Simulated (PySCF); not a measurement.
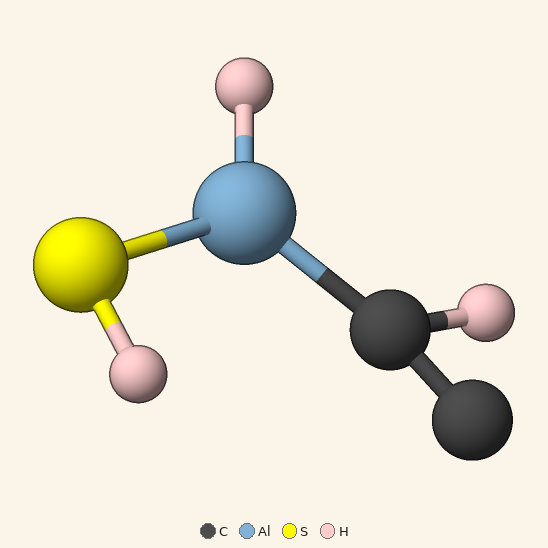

Computed geometry: PBE0-D4/def2-TZVP optimisation. No frequency run is at hand to confirm it as a minimum. Level of theory: RKS PBE-D4/def2-TZVPP, density fitting (PySCF 2.14.0).

Question: Give the dispersion correction at this level.

Answer: −14.1 kJ/mol.

Timing: the PBE-D4/def2-TZVPP run behind this (7 atoms in its input) took 12 s (wall time) on 2 threads of Intel Xeon at 2.6 GHz. The host was shared with other jobs.
